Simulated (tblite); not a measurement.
**C₃H₄N₂Zn (charge +2): frequency calculation**

C₃H₄N₂Zn, charge +2, computed with GFN2-xTB harmonic vibrations, gas phase (tblite 0.8.0).

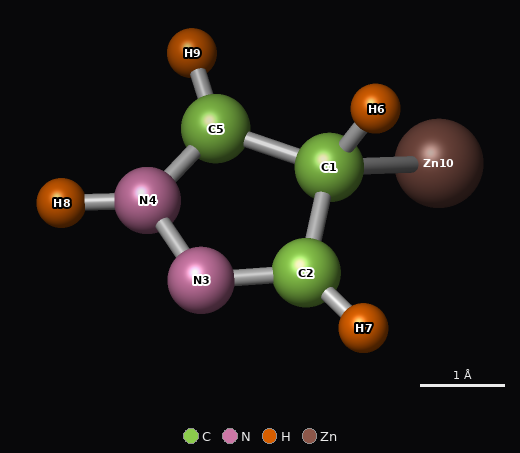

The input geometry (ball-and-stick view, seen at a tilt; atoms are numbered from 1 in the order of the input). Sticks mark near contacts.

**Summary**

```csv
quantity,value
outcome,converged
total energy,−372.2053 eV
zero-point energy,41.1350 kcal/mol
hardware,"1 CPU thread, shared host"
peak memory,0.55 GiB
```

**The input**
```
{"job": {"kind": "ir", "xc": "GFN2-xTB", "basis": "xTB"}, "charge": 2, "multiplicity": 1}
C      0.182073     0.784871    -0.468568
C      1.284628    -0.170744    -0.166384
N      0.751628    -1.187074     0.376936
N     -0.604574    -1.131132     0.346643
C     -1.031434     0.004480    -0.100354
H      0.317240     1.716904     0.129630
H      2.358572    -0.023446    -0.221495
H     -1.134632    -1.944674     0.699862
H     -2.073514     0.317753    -0.132267
Zn    -0.031260     1.679574    -2.401674
```

The first line tells a small driver script what to run in tblite; the rest is the geometry in Å.

Command:
```bash
OMP_NUM_THREADS=1 python <driver script> task.json out
```

**The program's output**
```
mode    cm-1     km/mol
  1     114.9      1.94
  2     144.0      2.01
  3     234.0      5.10
  4     549.0     14.17
  5     588.0     45.46
  6     752.1    159.48
  7     802.9     66.61
  8     808.3      3.71
  9     824.6     79.45
 10     849.7      1.75
 11     876.7     29.98
 12     920.7     29.35
 13     927.4     31.91
 14    1026.7     12.47
 15    1055.5     47.81
 16    1091.6     15.78
 17    1113.3     39.63
 18    1213.5     21.38
 19    1502.1      5.31
 20    1576.0     35.94
 21    2675.5    208.17
 22    2980.2    186.34
 23    3021.3    176.50
 24    3126.4    403.57
ZPE 172.109  H(298)-E 189.651  G(298)-E 91.550 kJ/mol  S 329.03 J/(mol K)
```

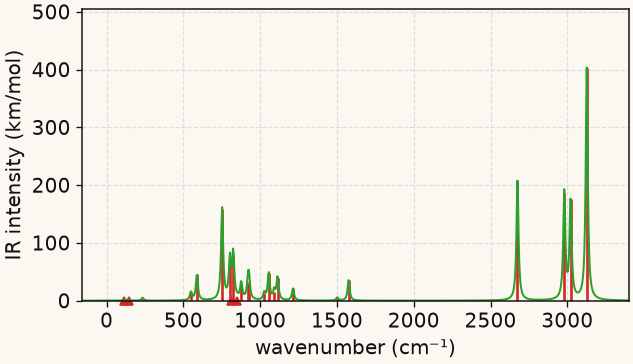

Harmonic infrared spectrum, unscaled: sticks (degenerate modes added up, dark ones marked on the axis) with a Lorentzian envelope of 16 cm⁻¹ full width, scaled to the tallest stick. 24 modes from 115 to 3126 cm⁻¹, none imaginary. The strongest line is at 3126 cm⁻¹ (404 km/mol).

The GFN2-xTB harmonic vibrations run behind this (10 atoms in its input) took 0.35 s on one thread of Arm Neoverse N1. The machine was shared with other jobs.
